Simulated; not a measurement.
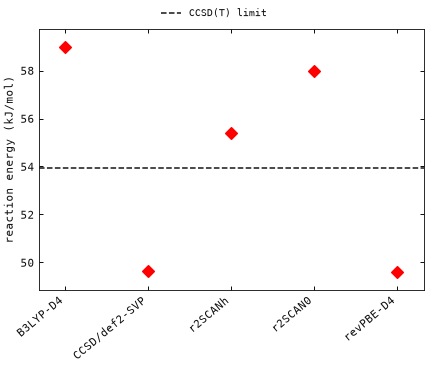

Electronic reaction energy of CH₇FGeO₂Si (CO[SiH](F)[O][GeH3]) + GeNH₂Cl ([NH2][Ge][Cl]) [singlet] → GeSiH₄OClF (F[SiH](Cl)[O][GeH3]) + CH₅GeNO (C[O][Ge][NH2]) [singlet] (SMILES in brackets) at several levels (functionals in def2-TZVPP unless a basis is named), isolated molecules at PBE0-D4 triple-zeta geometries, minima by their frequencies, no zero-point or thermal terms. The line is frozen-core CCSD(T) at the basis limit (MP2 extrapolated from triple and quadruple zeta, plus CCSD(T) less MP2 in a smaller set). No dispersion term is added to r2SCANh and r2SCAN0. The distance of CCSD/def2-SVP to the limit includes basis error.

What range do the values span, the line included?

Answer. From 49.6 kJ/mol (revPBE-D4) to 59.0 kJ/mol (B3LYP-D4).

Give the values.

Answer.
```csv
level,kJ/mol,less CCSD(T) limit
B3LYP-D4,59.0,5.0
CCSD/def2-SVP,49.7,−4.3
r2SCANh,55.4,1.5
r2SCAN0,58.0,4.0
revPBE-D4,49.6,−4.4
CCSD(T) limit,54.0,0.0
```

Known limits of this run: no scalar relativity up to krypton; outer-core shells are correlated without core-valence functions, which makes the correlated values less sure; one conformer of each flexible molecule.
